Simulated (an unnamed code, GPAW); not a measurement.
# A Pb chain with CO on top of one atom: relaxation, then transmission at several levels

Wanted: T(E) of a Pb chain with CO on top of one atom at a relaxed geometry in two programs, beside the unrelaxed structure.

Calculated with GPAW 26.7.0 and the unnamed code; unnamed-code plane waves; relaxation of the junction with the lead ends held; PAW set soft_1, in the first sound run; inputs show where later runs differ.

## 1. Set-up

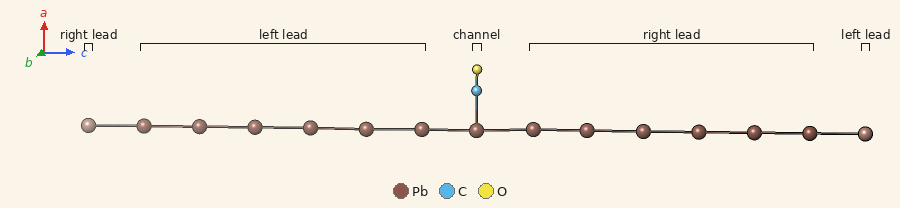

The starting structure, seen from the side, with the c axis across the page (lead brown, carbon blue, oxygen yellow). Some periodic images of atoms are drawn too.

The cell holds 15 atoms: 13 Pb, 1 C and 1 O. Its edges and angles: a = 9.000 Å, b = 9.000 Å, c = 37.700 Å, α = 90.0°, β = 90.0°, γ = 90.0°. Regions: left lead, 6 atoms (6 Pb); channel, 3 atoms (1 Pb, 1 C and 1 O); right lead, 6 atoms (6 Pb). Vacuum lies along a and b. The structure is stacked along c, and the current runs across the ab planes.

## 2. Relaxing the atoms

Transmission follows bond lengths closely, so the atoms between the held lead ends are relaxed first, from a slightly shaken start that lets symmetry break.

File input.yaml:

```yaml
crystal:
  lattice:
    - [9.0, 0.0, 0.0]
    - [0.0, 9.0, 0.0]
    - [0.0, 0.0, 37.7]
  atoms:
    - { symbol: Pb, position: [0.5, 0.5, 0.0384615385] }
    - { symbol: Pb, position: [0.5, 0.5, 0.1153846154] }
    - { symbol: Pb, position: [0.5, 0.5, 0.1923076923] }
    - { symbol: Pb, position: [0.5, 0.5, 0.2692307692] }
    - { symbol: Pb, position: [0.4952304233, 0.4968781743, 0.346467325] }
    - { symbol: Pb, position: [0.4982530446, 0.501752054, 0.4237193557] }
    - { symbol: Pb, position: [0.4951882287, 0.5033902126, 0.499526009] }
    - { symbol: C, position: [0.7258913943, 0.5024289631, 0.4995710959] }
    - { symbol: O, position: [0.848471626, 0.5007165931, 0.500262216] }
    - { symbol: Pb, position: [0.5046442016, 0.5017761467, 0.5782445392] }
    - { symbol: Pb, position: [0.502114067, 0.4994075297, 0.6526330972] }
    - { symbol: Pb, position: [0.5, 0.5, 0.7307692308] }
    - { symbol: Pb, position: [0.5, 0.5, 0.8076923077] }
    - { symbol: Pb, position: [0.5, 0.5, 0.8846153846] }
    - { symbol: Pb, position: [0.5, 0.5, 0.9615384615] }
kpoints:
  mp_grid: { grid: [1, 1, 2] }
hamiltonian:
  xc: pbe
  pseudopotentials: { kind: paw, paw: { folder: soft_1 } }
scf:
  occupations: { method: fermi_dirac, width: 0.1 }
relax:
  f_tol: 0.03
  max_steps: 80
  constraints: [{ sites: [0, 1, 2, 3, 11, 12, 13, 14] }]
```

On the command line:

```bash
dft run input.yaml --threads 4 --pin off --max-ram 8192MiB --backend cpu --events-out ev --progress --plain --runs-dir out
```

Numbers of over 12 decimals in the logs are rounded to 6 here.

Log:

```text
Engine: dft, x86_64-unknown-linux-gnu
Pseudopotentials: kind: paw
Pseudopotential: Pb, paw, valence charge 14, recommended cutoff 420 eV (normal), soft_1/Pb.paw
Pseudopotential: C, paw, valence charge 4, recommended cutoff 420 eV (normal), soft_1/C.paw
Pseudopotential: O, paw, valence charge 6, recommended cutoff 420 eV (normal), soft_1/O.paw
Functional definition: PBE
  parameter kappa = 0.804
  parameter beta = 0.066725
  exchange = pbe_x(kappa = kappa, mu = beta*pi^2/3)
  correlation = pbe_c(beta = beta)
Crystal: 15 atoms, lattice volume = 3053.700 Å³
Basis set: ecut = 420 eV, 59633 PW (Γ), exchange–correlation on 128×128×512 points (8 copies of the dense FFT grid, shifted against one another)
Bands: 116, of which v1, the nominal top of the filled ones, is band 96 counted from 1 (95 counted from 0)
Symmetry: 1 space group operations
Space group: P1 (ITA 1), of the structure as read, at distance tolerance 1.5e-4 Å
k-points: 2
Non-local potential: Pb, projectors of the file, l = 0: 2, l = 1: 2, l = 2: 2, l = 3: 1
Non-local potential: C, projectors of the file, l = 0: 2, l = 1: 2, l = 2: 1
Non-local potential: O, projectors of the file, l = 0: 2, l = 1: 2, l = 2: 1
PAW form: soft (Blöchl's): semilocal exchange-correlation on the pseudo side does not see the compensation charge
PAW one-centre angular grid: Pb, 590 points (default); XC on 64 Gauss nodes
PAW one-centre angular grid: C, 110 points (default); XC on 64 Gauss nodes
PAW one-centre angular grid: O, 110 points (default); XC on 64 Gauss nodes
Initial density: superposition of atomic densities (neutral atoms: chi_scale 0, normalization atom)
Initial wavefunctions: pseudopotential atomic-orbital guess
Functional: x = pbe(κ = 0.804, μ = 0.219515), c = pbe(β = 0.066725)
SCF iter   1: F=—  HF=-155616.739875 eV  |F-HF|=—  |Δ(HF+E_count)|=         —  Δρ=1.64e-2  dr2=1.51e1  ethr=3.10e-3  ⟨swp⟩=8.0  Hψ=1088  notcnv=0
preconditioner: auto → LDOS  [metal: Δε(μ)=0.187 eV  Ē_g=3.550 eV  σ=0.100 eV  W_gap=0.43  n_scr=288 (ndim 8)  ℏωp=3.9 eV  f_vac=0.680  D(μ)=16.59/eV (n_scr^D=50)  β→1.0]
SCF iter   2: F=—  HF=-155614.408930 eV  |F-HF|=—  |Δ(HF+E_count)|=    2.33e0  Δρ=4.78e-3  dr2=7.72e-1  ethr=3.10e-3  ⟨swp⟩=4.0  Hψ=534  notcnv=0
SCF iter   3: F=—  HF=-155614.653893 eV  |F-HF|=—  |Δ(HF+E_count)|=   2.45e-1  Δρ=1.26e-3  dr2=9.44e-2  ethr=4.02e-4  ⟨swp⟩=4.0  Hψ=489  notcnv=0
SCF iter   4: F=—  HF=-155614.654340 eV  |F-HF|=—  |Δ(HF+E_count)|=   4.48e-4  Δρ=4.73e-4  dr2=1.20e-2  ethr=4.92e-5  ⟨swp⟩=2.0  Hψ=498  notcnv=0
SCF iter   5: F=—  HF=-155614.653558 eV  |F-HF|=—  |Δ(HF+E_count)|=   7.82e-4  Δρ=1.40e-4  dr2=1.15e-3  ethr=6.27e-6  ⟨swp⟩=2.0  Hψ=423  notcnv=0
SCF iter   6: F=—  HF=-155614.653796 eV  |F-HF|=—  |Δ(HF+E_count)|=   2.38e-4  Δρ=6.29e-5  dr2=1.93e-4  ethr=5.98e-7  ⟨swp⟩=2.5  Hψ=425  notcnv=0
SCF iter   7: F=-155614.653821 eV  HF=-155614.653828 eV  |F-HF|=6.38e-6  |Δ(HF+E_count)|=   3.15e-5  Δρ=1.41e-5  dr2=1.70e-5  ethr=1.17e-8  ⟨swp⟩=4.0  Hψ=1097  notcnv=0
SCF 1 converged in 7 iterations: F = -155614.653821 eV  dr2 = 1.70e-5
  greatest PAW one-centre occupation: 0.979 electrons in one spin orbital (limit 2), on the Pb atom at site 11 (counted from 0), in its partial waves of l = 2
relax step   1: F+E_penalty+E_count = -155614.65382132 eV  Δ(F+E_penalty+E_count) = +0.000e0 eV  max|allowed force component| = 6.671e0 eV/Å  Δτ_max = 0.0000 Å  (7 SCF iters, dr2 threshold 2.25e-5 eV, accepted)
Initial density: handed on by an earlier stage of this run
Initial wavefunctions: those handed on with the density
iter 1 solved again at ethr=2.87e-4 eV; its pass at ethr=3.10e-3 eV (dr2=5.50e-1 eV) is discarded
SCF iter   1: F=—  HF=-155615.353667 eV  |F-HF|=—  |Δ(HF+E_count)|=         —  Δρ=2.75e-3  dr2=5.41e-1  ethr=2.87e-4  ⟨swp⟩=1.0  Hψ=1032  notcnv=0
preconditioner: auto → LDOS  [metal: Δε(μ)=0.041 eV  Ē_g=4.622 eV  σ=0.100 eV  W_gap=0.10  n_scr=288 (ndim 8)  ℏωp=4.4 eV  f_vac=0.697  D(μ)=14.92/eV (n_scr^D=38)  β→1.0]
SCF iter   2: F=—  HF=-155615.294462 eV  |F-HF|=—  |Δ(HF+E_count)|=   5.92e-2  Δρ=1.19e-3  dr2=6.93e-2  ethr=2.82e-4  ⟨swp⟩=4.0  Hψ=619  notcnv=0
SCF iter   3: F=—  HF=-155615.282120 eV  |F-HF|=—  |Δ(HF+E_count)|=   1.23e-2  Δρ=2.50e-4  dr2=2.68e-3  ethr=3.61e-5  ⟨swp⟩=2.0  Hψ=471  notcnv=0
SCF iter   4: F=—  HF=-155615.281905 eV  |F-HF|=—  |Δ(HF+E_count)|=   2.15e-4  Δρ=6.30e-5  dr2=2.28e-4  ethr=1.39e-6  ⟨swp⟩=2.0  Hψ=420  notcnv=0
SCF iter   5: F=-155615.281912 eV  HF=-155615.281951 eV  |F-HF|=3.86e-5  |Δ(HF+E_count)|=   4.56e-5  Δρ=2.74e-5  dr2=6.43e-5  ethr=5.21e-8  ⟨swp⟩=3.0  Hψ=914  notcnv=0
SCF 2 converged in 5 iterations: F = -155615.281912 eV  dr2 = 6.43e-5
  greatest PAW one-centre occupation: 0.979 electrons in one spin orbital (limit 2), on the Pb atom at site 6 (counted from 0), in its partial waves of l = 2
relax step   2: F+E_penalty+E_count = -155615.28191225 eV  Δ(F+E_penalty+E_count) = -6.281e-1 eV  max|allowed force component| = 7.219e-1 eV/Å  Δτ_max = 0.1903 Å  (5 SCF iters, dr2 threshold 1.00e-4 eV, accepted)
iter 1 solved again at ethr=6.70e-5 eV; its pass at ethr=3.10e-3 eV (dr2=1.29e-1 eV) is discarded
SCF iter   1: F=—  HF=-155615.397926 eV  |F-HF|=—  |Δ(HF+E_count)|=         —  Δρ=3.23e-3  dr2=1.29e-1  ethr=6.70e-5  ⟨swp⟩=2.0  Hψ=995  notcnv=0
preconditioner: auto → LDOS  [metal: Δε(μ)=0.039 eV  Ē_g=4.609 eV  σ=0.100 eV  W_gap=0.10  n_scr=288 (ndim 8)  ℏωp=4.4 eV  f_vac=0.696  D(μ)=15.17/eV (n_scr^D=38)  β→1.0]
SCF iter   2: F=—  HF=-155615.388847 eV  |F-HF|=—  |Δ(HF+E_count)|=   9.08e-3  Δρ=8.49e-4  dr2=2.16e-2  ethr=6.70e-5  ⟨swp⟩=2.0  Hψ=455  notcnv=0
SCF iter   3: F=—  HF=-155615.386408 eV  |F-HF|=—  |Δ(HF+E_count)|=   2.44e-3  Δρ=3.78e-4  dr2=4.12e-3  ethr=1.12e-5  ⟨swp⟩=3.0  Hψ=425  notcnv=0
SCF iter   4: F=—  HF=-155615.385687 eV  |F-HF|=—  |Δ(HF+E_count)|=   7.21e-4  Δρ=8.84e-5  dr2=2.23e-4  ethr=2.14e-6  ⟨swp⟩=2.0  Hψ=398  notcnv=0
SCF iter   5: F=-155615.385671 eV  HF=-155615.385680 eV  |F-HF|=8.96e-6  |Δ(HF+E_count)|=   6.41e-6  Δρ=1.81e-5  dr2=1.59e-5  ethr=1.70e-8  ⟨swp⟩=4.0  Hψ=953  notcnv=0
SCF 3 converged in 5 iterations: F = -155615.385671 eV  dr2 = 1.59e-5
  greatest PAW one-centre occupation: 0.980 electrons in one spin orbital (limit 2), on the Pb atom at site 6 (counted from 0), in its partial waves of l = 2
relax step   3: F+E_penalty+E_count = -155615.38567120 eV  Δ(F+E_penalty+E_count) = -1.038e-1 eV  max|allowed force component| = 4.319e-1 eV/Å  Δτ_max = 0.1932 Å  (5 SCF iters, dr2 threshold 3.26e-5 eV, accepted)
[... from here on, the SCF cycles and remarks between the steps are left out ...]
relax step   4: F+E_penalty+E_count = -155615.47538101 eV  Δ(F+E_penalty+E_count) = -8.971e-2 eV  max|allowed force component| = 3.605e-1 eV/Å  Δτ_max = 0.2000 Å  (6 SCF iters, dr2 threshold 1.17e-5 eV, accepted)
relax step   5: F+E_penalty+E_count = -155615.53971561 eV  Δ(F+E_penalty+E_count) = -6.433e-2 eV  max|allowed force component| = 2.524e-1 eV/Å  Δτ_max = 0.1948 Å  (5 SCF iters, dr2 threshold 4.65e-5 eV, accepted)
relax step   6: F+E_penalty+E_count = -155615.56496191 eV  Δ(F+E_penalty+E_count) = -2.525e-2 eV  max|allowed force component| = 1.242e-1 eV/Å  Δτ_max = 0.1950 Å  (5 SCF iters, dr2 threshold 3.12e-5 eV, accepted)
relax step   7: F+E_penalty+E_count = -155615.58708957 eV  Δ(F+E_penalty+E_count) = -2.213e-2 eV  max|allowed force component| = 9.611e-2 eV/Å  Δτ_max = 0.1903 Å  (6 SCF iters, dr2 threshold 3.74e-6 eV, accepted)
relax step   8: F+E_penalty+E_count = -155615.60787618 eV  Δ(F+E_penalty+E_count) = -2.079e-2 eV  max|allowed force component| = 1.529e-1 eV/Å  Δτ_max = 0.1950 Å  (6 SCF iters, dr2 threshold 2.24e-6 eV, accepted)
relax step   9: F+E_penalty+E_count = -155615.61996829 eV  Δ(F+E_penalty+E_count) = -1.209e-2 eV  max|allowed force component| = 1.914e-1 eV/Å  Δτ_max = 0.1951 Å  (6 SCF iters, dr2 threshold 1.40e-5 eV, accepted)
relax step  10: F+E_penalty+E_count = -155615.62516852 eV  Δ(F+E_penalty+E_count) = -5.200e-3 eV  max|allowed force component| = 3.183e-1 eV/Å  Δτ_max = 0.1503 Å  (5 SCF iters, dr2 threshold 3.66e-5 eV, accepted)
relax step  11: F+E_penalty+E_count = -155615.62916271 eV  Δ(F+E_penalty+E_count) = -3.994e-3 eV  max|allowed force component| = 3.111e-1 eV/Å  Δτ_max = 0.1445 Å  (4 SCF iters, dr2 threshold 1.00e-4 eV, accepted)
relax step  12: F+E_penalty+E_count = -155615.63157008 eV  Δ(F+E_penalty+E_count) = -2.407e-3 eV  max|allowed force component| = 4.689e-1 eV/Å  Δτ_max = 0.1953 Å  (5 SCF iters, dr2 threshold 9.24e-5 eV, accepted)
relax step  13: F+E_penalty+E_count = -155615.63470841 eV  Δ(F+E_penalty+E_count) = -3.138e-3 eV  max|allowed force component| = 1.867e-1 eV/Å  Δτ_max = 0.0860 Å  (4 SCF iters, dr2 threshold 1.00e-4 eV, accepted)
relax step  14: F+E_penalty+E_count = -155615.63745057 eV  Δ(F+E_penalty+E_count) = -2.742e-3 eV  max|allowed force component| = 4.867e-2 eV/Å  Δτ_max = 0.1775 Å  (6 SCF iters, dr2 threshold 5.52e-6 eV, accepted)
relax step  15: F+E_penalty+E_count = -155615.63953602 eV  Δ(F+E_penalty+E_count) = -2.085e-3 eV  max|allowed force component| = 1.312e-1 eV/Å  Δτ_max = 0.1950 Å  (7 SCF iters, accepted)
relax step  16: F+E_penalty+E_count = -155615.64099712 eV  Δ(F+E_penalty+E_count) = -1.461e-3 eV  max|allowed force component| = 1.634e-1 eV/Å  Δτ_max = 0.1953 Å  (6 SCF iters, dr2 threshold 1.17e-6 eV, accepted)
relax step  17: F+E_penalty+E_count = -155615.64164793 eV  Δ(F+E_penalty+E_count) = -6.508e-4 eV  max|allowed force component| = 2.719e-1 eV/Å  Δτ_max = 0.1947 Å  (5 SCF iters, dr2 threshold 2.67e-5 eV, accepted)
relax step  18: F+E_penalty+E_count = -155615.64199236 eV  Δ(F+E_penalty+E_count) = -3.444e-4 eV  max|allowed force component| = 1.835e-1 eV/Å  Δτ_max = 0.0122 Å  (2 SCF iters, dr2 threshold 7.39e-5 eV, accepted)
relax step  19: F+E_penalty+E_count = -155615.64240691 eV  Δ(F+E_penalty+E_count) = -4.146e-4 eV  max|allowed force component| = 2.476e-2 eV/Å  Δτ_max = 0.0242 Å  (4 SCF iters, dr2 threshold 1.53e-5 eV, accepted)
relax step  20: F+E_penalty+E_count = -155615.64240819 eV  Δ(F+E_penalty+E_count) = -1.281e-6 eV  max|allowed force component| = 2.457e-2 eV/Å  Δτ_max = 0.0000 Å  (4 SCF iters, accepted)
relax step  21: F+E_penalty+E_count = -155615.64276438 eV  Δ(F+E_penalty+E_count) = -3.562e-4 eV  max|allowed force component| = 1.740e-2 eV/Å  Δτ_max = 0.1053 Å  (7 SCF iters, accepted)
relax step  22: F+E_penalty+E_count = -155615.64292463 eV  Δ(F+E_penalty+E_count) = -1.603e-4 eV  max|allowed force component| = 1.143e-1 eV/Å  Δτ_max = 0.1828 Å  (7 SCF iters, accepted)
relax step  23: F+E_penalty+E_count = -155615.64304636 eV  Δ(F+E_penalty+E_count) = -1.217e-4 eV  max|allowed force component| = 2.874e-2 eV/Å  Δτ_max = 0.0438 Å  (4 SCF iters, dr2 threshold 6.55e-6 eV, accepted)
iter 1 solved again at ethr=9.73e-10 eV; its pass at ethr=3.10e-3 eV (dr2=1.87e-6 eV) is discarded
SCF iter   1: F=—  HF=-155615.643038 eV  |F-HF|=—  |Δ(HF+E_count)|=         —  Δρ=7.64e-6  dr2=1.87e-6  ethr=9.73e-10  ⟨swp⟩=1.5  Hψ=555  notcnv=0
preconditioner: auto → LDOS  [metal: Δε(μ)=0.042 eV  Ē_g=4.541 eV  σ=0.100 eV  W_gap=0.10  n_scr=288 (ndim 8)  ℏωp=4.4 eV  f_vac=0.693  D(μ)=16.75/eV (n_scr^D=50)  β→1.0]
SCF iter   2: F=—  HF=-155615.643047 eV  |F-HF|=—  |Δ(HF+E_count)|=   9.01e-6  Δρ=5.15e-6  dr2=1.31e-6  ethr=9.73e-10  ⟨swp⟩=3.0  Hψ=429  notcnv=0
SCF iter   3: F=-155615.643047 eV  HF=-155615.643047 eV  |F-HF|=1.02e-8  |Δ(HF+E_count)|=   3.74e-7  Δρ=1.01e-6  dr2=4.89e-8  ethr=5.21e-11  ⟨swp⟩=4.0  Hψ=1053  notcnv=0
SCF 24 converged in 3 iterations: F = -155615.643047 eV  dr2 = 4.89e-8
relax step  24: F+E_penalty+E_count = -155615.64304713 eV  Δ(F+E_penalty+E_count) = -7.705e-7 eV  max|allowed force component| = 2.856e-2 eV/Å  Δτ_max = 0.0000 Å  (3 SCF iters, accepted)
SCF converged after 3 iterations
Free energy (F): -155615.643047 eV
Harris-Foulkes:  -155615.643047 eV  (|F-HF|=1.02e-8)
Internal energy: -155615.084240 eV  (E = F + TS)
E sigma→0 (E₀):  -155615.363644 eV
Entropy (-TS):   -0.558807 eV (-37.254 meV/atom)
Fermi energy:    -2.050101 eV
--- Per-component energies (eV) ---
  E_band       = -2934.901084
  E_kinetic    = 4043.900298
  E_local      = -38222.623145  (includes V_loc(G=0)·N_el)
  E_nonlocal   = 4046.421918
  E_hartree    = 16334.816596
  E_xc         = -2765.545700
  E_vxc        = -1903.966822  (∫ρ·V_xc dr)
  E_paw        = -135380.574165  (= ΣΔE_a)
  E_vpaw       = -3568.272474  (= ΣTr[D̂ρ^β])
  E_aug_tail   = 0.000684  (compensation charges beyond the density's cutoff)
  E_ewald      = -3671.480727
  E_smearing   = -0.558807  (= −TS)
  E_closure    = 0.000000  (closes the sum)
  Σ components = -155615.643047   (vs F -155615.643047, Δ=0.00e0)
--- Forces (eV/Å), atoms counted from 1 ---
  atom   1  Pb    -0.01277514    -0.01215468    -0.05456467
  atom   2  Pb    -0.00230681    -0.00075272    -0.00605529
  atom   3  Pb    -0.01839684    -0.01738115    -0.00251634
  atom   4  Pb     0.03392651     0.03004315     0.49087459
  atom   5  Pb    -0.00017832    -0.00002927    -0.00237744
  atom   6  Pb     0.00048471     0.00026655     0.00474184
  atom   7  Pb     0.00645706     0.00461624    -0.00017673
  atom   8  C      0.02054268     0.00735548    -0.00063487
  atom   9  O     -0.02855738    -0.01201918     0.00049276
  atom  10  Pb    -0.00001140    -0.00015370    -0.00210016
  atom  11  Pb    -0.00020278     0.00072985     0.00096390
  atom  12  Pb     0.03311072     0.03029796    -0.49167677
  atom  13  Pb    -0.01776303    -0.01749406     0.00199652
  atom  14  Pb    -0.00213241    -0.00077985     0.00723501
  atom  15  Pb    -0.01220911    -0.01247777     0.05379401
  max |Σ_I F_I| component: 6.69e-5 eV/Å
--- Relaxed structure (24 steps of the walk, 24 accepted, 0 SCFs on fresh bases) ---
  F+E_penalty+E_count = -155615.64304713 eV   max|allowed force component| = 2.856e-2 eV/Å
  atoms:
    - { symbol: Pb, position: [0.5, 0.5, 0.0384615385] }
    - { symbol: Pb, position: [0.5, 0.5, 0.1153846154] }
    - { symbol: Pb, position: [0.5, 0.5, 0.1923076923] }
    - { symbol: Pb, position: [0.5, 0.5, 0.2692307692] }
    - { symbol: Pb, position: [0.424282, 0.433709, 0.345014] }
    - { symbol: Pb, position: [0.534196, 0.512313, 0.417954] }
    - { symbol: Pb, position: [0.445421, 0.458587, 0.499930] }
    - { symbol: C, position: [0.671234, 0.591696, 0.499940] }
    - { symbol: O, position: [0.781834, 0.657045, 0.499926] }
    - { symbol: Pb, position: [0.534364, 0.512291, 0.581887] }
    - { symbol: Pb, position: [0.425894, 0.432863, 0.654925] }
    - { symbol: Pb, position: [0.5, 0.5, 0.7307692308] }
    - { symbol: Pb, position: [0.5, 0.5, 0.8076923077] }
    - { symbol: Pb, position: [0.5, 0.5, 0.884615] }
    - { symbol: Pb, position: [0.5, 0.5, 0.9615384615] }
```

Wall time 3 min (4 threads of AMD EPYC 7R13 (Zen 3), shared host); peak memory 3.6 GiB.

The steps of the relaxation (22 of 24):

| step | energy less that of the first step (eV) | largest force component (eV/Å) |
| --- | --- | --- |
| 1 | 0.0000 | 6.6707 |
| 2 | -0.6281 | 0.7219 |
| 3 | -0.7318 | 0.4319 |
| 4 | -0.8216 | 0.3605 |
| 5 | -0.8859 | 0.2524 |
| 6 | -0.9111 | 0.1242 |
| 8 | -0.9541 | 0.1529 |
| 9 | -0.9661 | 0.1914 |
| 10 | -0.9713 | 0.3183 |
| 11 | -0.9753 | 0.3111 |
| 12 | -0.9777 | 0.4689 |
| 13 | -0.9809 | 0.1867 |
| 14 | -0.9836 | 0.0487 |
| 15 | -0.9857 | 0.1312 |
| 16 | -0.9872 | 0.1634 |
| 17 | -0.9878 | 0.2719 |
| 19 | -0.9886 | 0.0248 |
| 20 | -0.9886 | 0.0246 |
| 21 | -0.9889 | 0.0174 |
| 22 | -0.9891 | 0.1143 |
| 23 | -0.9892 | 0.0287 |
| 24 | -0.9892 | 0.0286 |

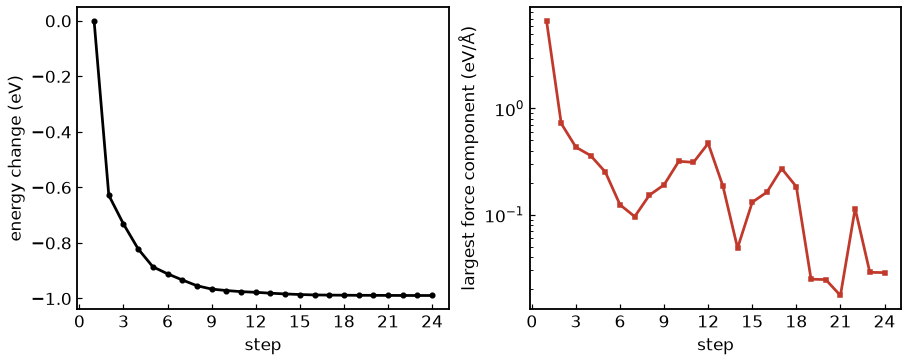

Energy and largest force along the relaxation.

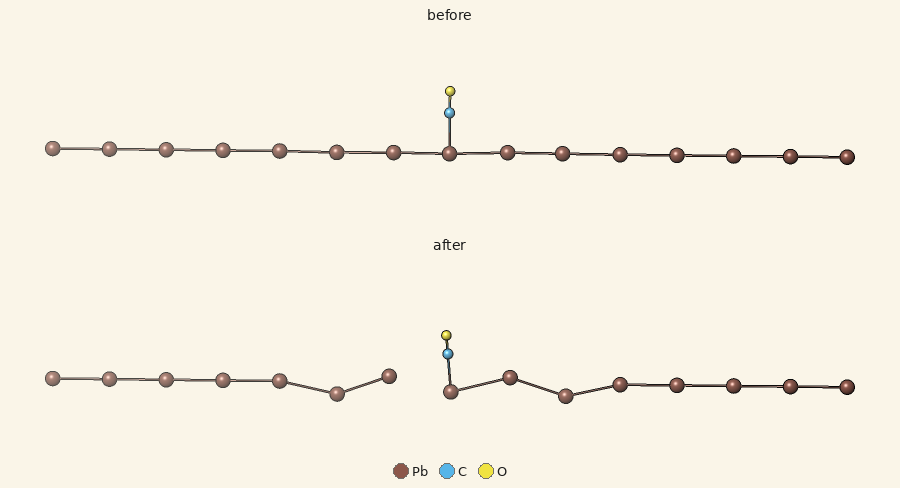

The structure before and after the relaxation, drawn at the same scale.

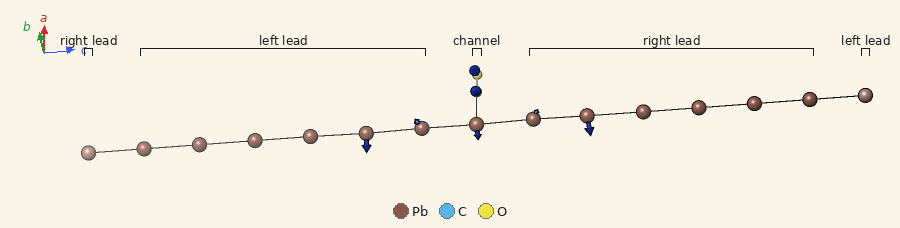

Displacements in the relaxation, scaled; the longest in the cell stands for 1.53 Å. C lies hidden behind other atoms in this view. Some periodic images of atoms are drawn too.

The atoms that moved most (Å):

| atom | dx | dy | dz | length |
| --- | --- | --- | --- | --- |
| O9 | -0.600 | 1.407 | -0.013 | 1.529 |
| C8 | -0.492 | 0.803 | 0.014 | 0.942 |
| Pb11 | -0.686 | -0.599 | 0.086 | 0.915 |
| Pb5 | -0.639 | -0.569 | -0.055 | 0.857 |
| Pb7 | -0.448 | -0.403 | 0.015 | 0.603 |
| Pb6 | 0.323 | 0.095 | -0.217 | 0.401 |
| Pb10 | 0.267 | 0.095 | 0.137 | 0.315 |

Numbers from this step:

* free energy: -155615.6430 eV
* smearing term TS: 0.5588 eV
* symmetry operations: 1

The relaxation lowered the energy of the cell by 0.989 eV.

(Part 1 of 4 ends here.)

[Logs are printed without paths, hosts, clocks, repeated set-up lines and the standing remarks that a program may print on its own settings, such as how far it seeks lower states.]

[Hosts, paths, dates, database ids (printed as entryN), source tags and the programs' standing remarks are cut or masked in the printed files.]
